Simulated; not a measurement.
**C4H6 (1,3-butadiene): revPBE/6-31G(d) (spherical functions)**

What is the electronic atomisation energy of C4H6 (1,3-butadiene) at revPBE/6-31G* (spherical functions)? 

The calculation is run with an electronic-structure code.

**1. Starting point**

The species is C4H6 (10 atoms), typed as a singlet with charge 0. As SMILES, `C=CC=C`. The coordinates come from a PBE0-D4/def2-TZVP relaxation.

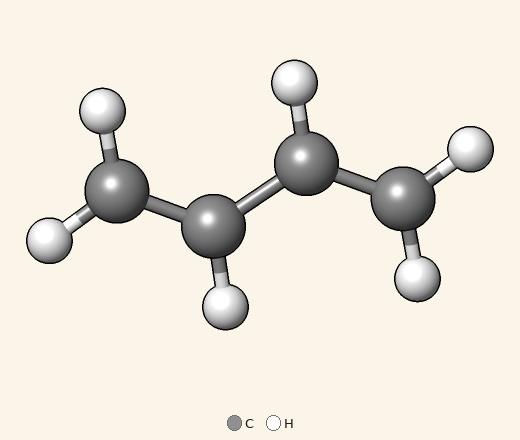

The structure, seen from a chosen angle (carbon grey, hydrogen white).

**2. The energy at revPBE/6-31G(d) (spherical functions)**

Contents of in.yaml:

```yaml
crystal:
  periodic: [false, false, false]
  atoms:
    - {symbol: C, position_ang: [-1.238700, 0.817200, -1.071400]}
    - {symbol: C, position_ang: [-0.552400, 0.453400, 0.010700]}
    - {symbol: C, position_ang: [0.569100, -0.463500, -0.010200]}
    - {symbol: C, position_ang: [1.255300, -0.827500, 1.072000]}
    - {symbol: H, position_ang: [-0.984700, 0.433100, -2.054200]}
    - {symbol: H, position_ang: [-2.072000, 1.506400, -1.011400]}
    - {symbol: H, position_ang: [-0.830800, 0.855200, 0.982800]}
    - {symbol: H, position_ang: [0.847600, -0.865200, -0.982300]}
    - {symbol: H, position_ang: [1.001000, -0.443600, 2.054900]}
    - {symbol: H, position_ang: [2.088600, -1.516600, 1.012000]}
basis:
  gaussian:
    orbitals: 6-31G_st_-spherical.json
accuracy: high
hamiltonian:
  xc: {name: revPBE}
output: {orbitals: {seedname: orbitals}}
```

The basis set 6-31G* is read from a file made from the Basis Set Exchange's data (not shown).

The run is started by

```console
dft run in.yaml --threads 1 --pin off --max-ram 3480MiB --events-out events.jsonl --progress --plain --runs-dir runs
```

Log:

```text
Warning: RAYON_NUM_THREADS=1 ignored (pool sized by the plan → 1); use --threads N
Functional definition: revPBE
  name "revPBE"
  parameter kappa = 1.245
  parameter beta = 0.06672455060314922
  exchange = pbe_x(kappa = kappa, mu = beta*pi^2/3)
  correlation = pbe_c(beta = beta)
1656 factors; integrals over basis functions are off by at most 3.0e-9 eV
mean field evaluation 1: about -4236.0231 eV, gradient 5.2e1 eV
mean field evaluation 2: about -4232.2601 eV, gradient 6.3e1 eV
mean field evaluation 4: about -4243.2465 eV, gradient 5.1e0 eV
mean field evaluation 8: about -4243.3002 eV, gradient 4.4e-2 eV
mean field evaluation 16: about -4243.3002 eV, gradient 1.0e-6 eV
mean field -4243.30021641 eV, -155.9384067409 hartree, gradient 4.0e-9 eV, S^2 0.000000; 0 other end points of the search recorded, 0 dependent functions left out
reference -4243.30021928 eV, -155.9384068464 hartree; 15, 15 occupied and 53, 53 virtual orbitals, 1656 factors
Total energy: -4243.30021928 eV, -155.9384068464 hartree
```

Wall time 3.9 s (1 thread of Arm Neoverse V2, shared host); peak memory 0.18 GiB.

**3. The C atom**

Contents of input.yaml:

```yaml
crystal:
  periodic: [false, false, false]
  atoms:
    - {symbol: C, position_ang: [0.000000, 0.000000, 0.000000]}
basis:
  gaussian:
    orbitals: 6-31G_st_-spherical.json
magnetization:
  spin_polarized: true
  initial_magnetization: 2
hamiltonian:
  xc: {name: revPBE}
accuracy: high
```

The basis set 6-31G* is read from a file made from the Basis Set Exchange's data (not shown).

Run the same way, it converges to -37.83147 Eh (log not shown).

**4. The H atom**

Contents of molecule.yaml:

```yaml
crystal:
  periodic: [false, false, false]
  atoms:
    - symbol: H
      position_ang: [0.000000, 0.000000, 0.000000]
basis:
  gaussian: {orbitals: "6-31G*"}
magnetization: {spin_polarized: true, initial_magnetization: 1}
hamiltonian: {xc: {name: revPBE}}
accuracy: high
```

Run the same way, it converges to -0.50194 Eh (log not shown).

**5. Outcome**

Level: revPBE/6-31G* (spherical functions).

| quantity | value |
| --- | --- |
| molecule: total energy | -155.93841 Eh |
| molecule: HOMO energy | -5.42 eV |
| molecule: LUMO energy | -1.29 eV |
| molecule: HOMO–LUMO gap | 4.13 eV |
| C atom: total energy | -37.83147 Eh |
| C atom: ⟨S²⟩ | 2.002 |
| H atom: total energy | -0.50194 Eh |
| H atom: ⟨S²⟩ | 0.750 |
| electronic atomisation energy | 43.563 eV |

What this shows: Taking the molecule apart into free atoms costs 43.56 eV (1005 kcal/mol), before zero-point energy and without spin-orbit coupling.
